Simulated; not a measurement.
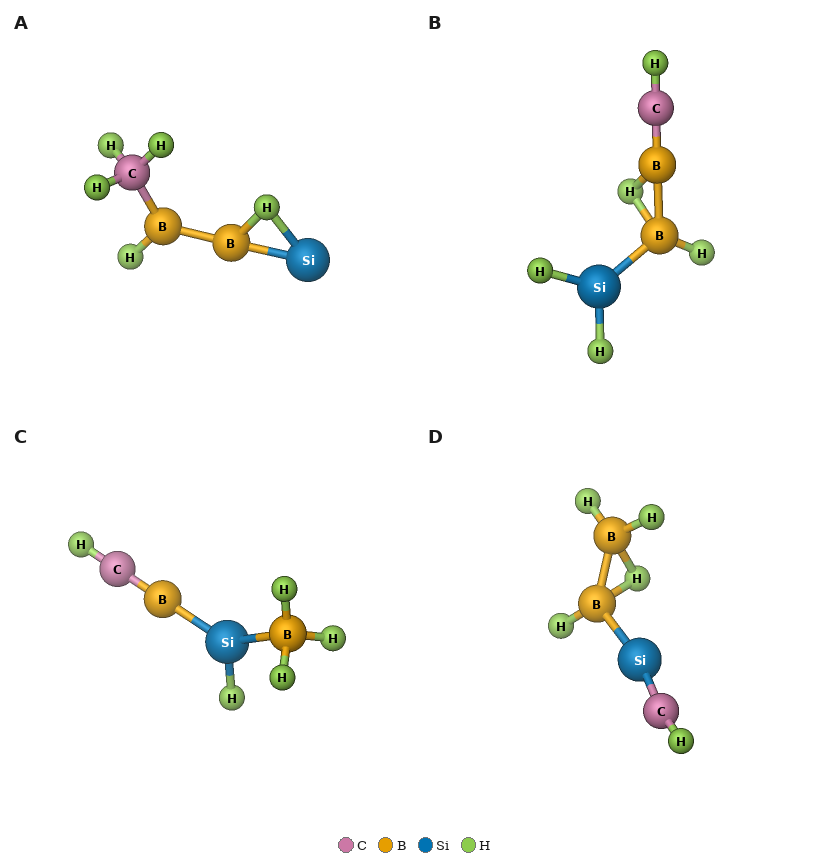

4 stationary structures of one formula. The species has charge −1 and is a spin singlet. Geometries: PBE0-D4/def2-TZVPD. Electronic energies: ωB97M-V/def2-TZVPPD, without zero-point energy. No frequency run is at hand to confirm each as a minimum. Each is one conformer, not always the lowest.

Which structure is the most stable?

A is lowest; C lies 19.5 kcal/mol above it, D lies 27.7 kcal/mol above it, B lies 50.7 kcal/mol above it.

Run times: 4 timed runs behind this (wB97M-V/def2-TZVPPD; inputs of 9 atoms) needed 9.5 to 13 s of wall time each, on 2 threads of Intel Xeon Platinum 8488C. The hosts were shared, and the program was a development build.
